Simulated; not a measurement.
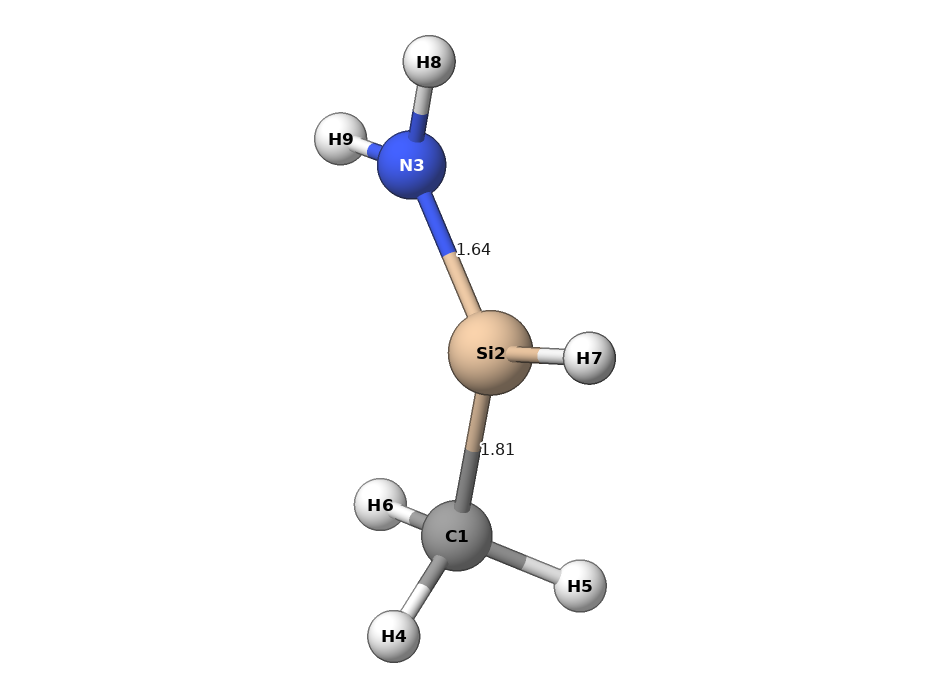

Bond lengths are marked in Å; every bond is drawn as one stick. State: charge +1, singlet. The geometry was computed by an optimisation with PBE0-D4/def2-TZVP. No frequency run is at hand to confirm it as a minimum.

### Assign a bond order to each marked bond.

C1–Si2 single; Si2–N3 double. This is one Lewis structure.

### Give the structure as SMILES.

C[SiH]=[NH2+]

Cost: the PBE0-D4/def2-TZVP relaxation behind this (9 atoms in its input) took 54 s on 2 threads of Arm Neoverse V2. The host was shared, and the program was a development build.
